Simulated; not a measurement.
**From Si(CH3)4 to Si(NH2)4: predicting a member**

Gas-phase molecules. On one Si centre, n of the CH3 ligands are replaced by NH2. The atomisation energy (no zero-point term) y in kJ/mol at CCSD(T)/CBS estimate. Shapes: PBE0-D4/def2-TZVP. Flexible molecules stand in one conformer, not always the lowest. Programs: an electronic-structure code.

```
      molecule  n  y (kJ/mol)
      Si(CH3)4  0        6457
 Si(CH3)3(NH2)  1           ?
Si(CH3)2(NH2)2  2        5563
 Si(CH3)(NH2)3  3        5124
      Si(NH2)4  4        4680
```

Q: Fit y = c + s·n to the known rows and predict Si(CH3)3(NH2).

A: 
1. Means of the 4 rows: n = 2.25000, y = 5456.0.
2. Σ(Δn)² = 8.75, Σ(Δn·Δy) = -3886, so the slope is -3886/8.75 = -444.11.
3. Intercept: 5456.0 − (-444.11) × 2.25000 = 6455.2. The largest residual of the fit is 4.0.
4. Si(CH3)3(NH2): 6455.2 + (-444.11) × 1 = 6011 kJ/mol.

The run gave 6005 kJ/mol, so the prediction is off by +6 kJ/mol, more than the largest residual. The steps per swap are -452, -442, -439, -444 kJ/mol. The slope is the difference between a Si–NH2 and a Si–CH3 bond with the ligands’ own bonds. Other levels give for Si(CH3)3(NH2): PBE-D4/def2-TZVPP 6063; r2SCAN0-D4/def2-TZVPP 5952; MP2/def2-SVP 5680 kJ/mol. The CBS estimate extrapolates MP2 from def2-TZVPP and def2-QZVPP and adds CCSD(T) − MP2 in the triple-zeta set, cores frozen.

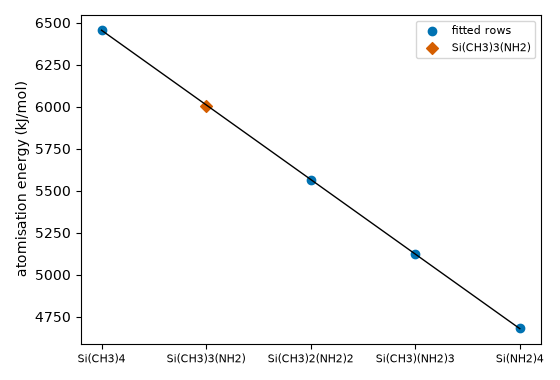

The fitted line, with the withheld member.

Cost: 15 of the runs behind this (inputs of 13 to 17 atoms) took 1.8 to 8 s of wall time each (median 4.2 s), on 2 to 8 threads of various AMD EPYC, Arm Neoverse and Intel Xeon processors, plus one NVIDIA H100 GPU for 3 of the runs. The hosts and some GPUs were shared, and the program was a development build.
